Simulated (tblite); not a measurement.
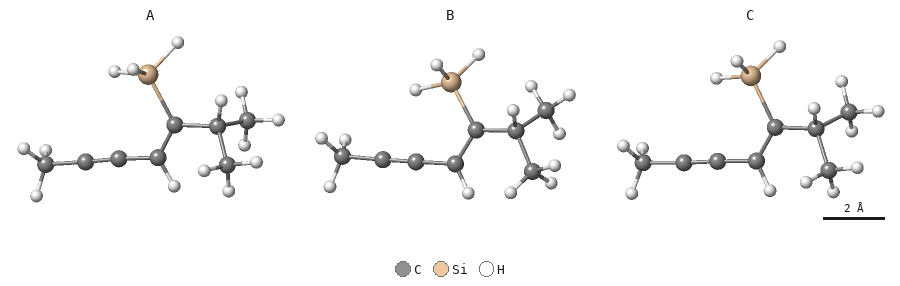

3 geometries from one relaxation of C8H14Si, in shuffled order. The picture is a ball-and-stick view, seen at a tilt.

Level of theory: GFN2-xTB geometry optimisation, gas phase in tblite 0.8.0. 

### Put them in the order of the run, from the start to the converged end.

B, C, A. They are steps 0, 52, 153, at +18.4 kcal/mol, +0.99 kcal/mol relative to the last. The atom that moves furthest after the best rigid fit is an H atom (1.08 Å). By element the largest moves are H 1.08 Å, Si 0.61 Å, C 0.48 Å. Among the contacts that change: C–C 1.462 → 1.513 Å, C–Si 1.836 → 1.885 Å, C–H 1.135 → 1.088 Å, C–C 1.454 → 1.407 Å. Bond angles that change, for instance: C–C–Si 116.0° → 122.9°, H–C–H 115.4° → 108.6°, Si–C–C 121.5° → 116.2°. Among other motions, groups turn about C–C by about 35°, C–C by about 25°. After 153 geometry steps the energy has fallen by 18.4 kcal/mol. The run took 2.5 s on 1 thread of Arm Neoverse N1, with other jobs on the host.
